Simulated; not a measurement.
System: CH$_{3}$F···CH$_{3}$F (SMILES CF.CF).

Input file:

```
crystal:
  periodic: [false, false, false]
  atoms:
    - {symbol: C, position_ang: [-0.002999, 0.068753, -1.921764]}
    - {symbol: F, position_ang: [1.121261, 0.517248, -1.253445]}
    - {symbol: H, position_ang: [-0.404888, 0.888210, -2.521266]}
    - {symbol: H, position_ang: [-0.740124, -0.260481, -1.188209]}
    - {symbol: H, position_ang: [0.282712, -0.761700, -2.570726]}
    - {symbol: C, position_ang: [0.003195, -0.069185, 1.921748]}
    - {symbol: F, position_ang: [-1.125531, -0.506888, 1.253801]}
    - {symbol: H, position_ang: [0.736781, 0.268615, 1.188541]}
    - {symbol: H, position_ang: [0.407101, -0.897270, 2.507898]}
    - {symbol: H, position_ang: [-0.277507, 0.752898, 2.583423]}
basis:
  gaussian: {orbitals: "def2-TZVPPD.json"}
hamiltonian: {xc: pbe0, dispersion: d4}
output: {orbitals: {seedname: orbitals}}
```

Launched as:

```sh
dft run in.yaml --threads 4 --pin off --events-out ev --progress --plain --max-ram 9574MiB
```

Geometry: PBE0-D4/def2-TZVP.

These are results of RKS PBE0-D4/def2-TZVPPD, not measurements.

Predict the electron density and electron localisation function between the atoms.

Answer. F7···H4 (2.48 Å): the density falls to about 0.05 e/Å³ on the way; the ELF dips to about 0 between them (a non-bonded, intermolecular contact).
C–F (1.38 Å): ρ at the midpoint is about 2.1 e/Å³, with its minimum of 1.6 e/Å³ about 0.5 Å from C; the ELF peaks at about 0.80 between the atoms (a polar covalent bond).
C–H (1.09 Å): the density is about 2.1 e/Å³ at the midpoint; the ELF climbs to about 1 towards the hydrogen, as it does in any bond to H; an ordinary covalent bond to hydrogen.

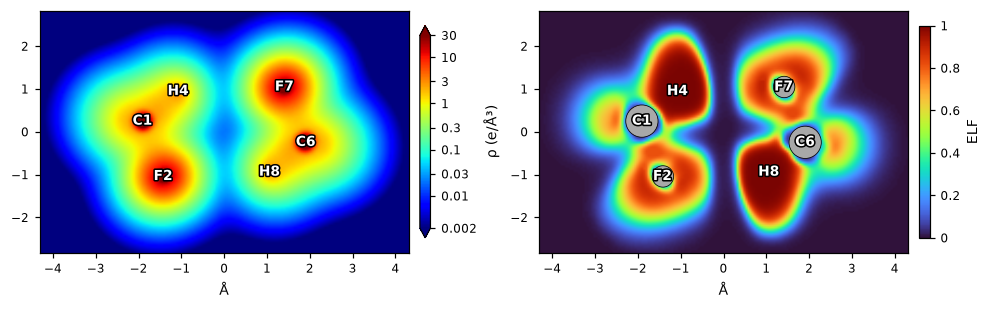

Computed electron density and electron localisation function on the plane of atoms F7, C6 and H8, in this order. Grey discs cover the atomic cores in the ELF map. 

Time and hardware: the PBE0-D4/def2-TZVPPD run behind this (10 atoms in its input) took 2.1 s on 4 threads of Arm Neoverse V1. The host was shared with other jobs. The program was a development build.
